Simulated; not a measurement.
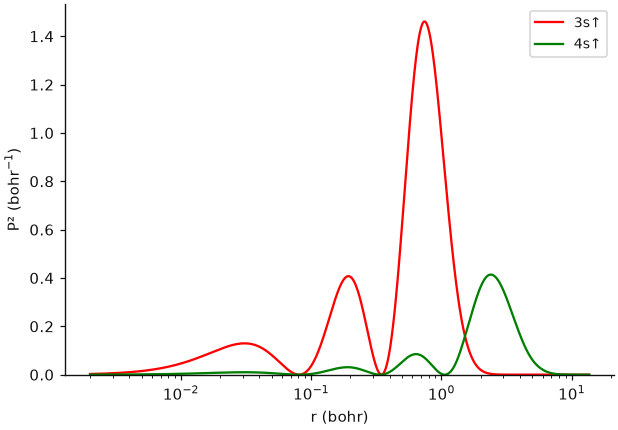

The neutral manganese atom in the configuration [Ar] 3d5 4s1 4p1 (high spin). The calculation used the in-house radial solver at this level: non-relativistic Kohn-Sham, SCAN, spin-polarised, spherical densities, point nucleus.

The plot shows the radial probability densities P² of 4s up and 3s up.

Read the plot.

3s up: outer maximum at 0.743 bohr, ⟨r⟩ = 0.858 bohr, 2 nodes, eigenvalue −90.6 eV; 4s up: outer maximum at 2.40 bohr, ⟨r⟩ = 2.93 bohr, 3 nodes, eigenvalue −6.91 eV.

Run time: the run behind this took 0.15 s of wall time on one thread (processor not recorded).
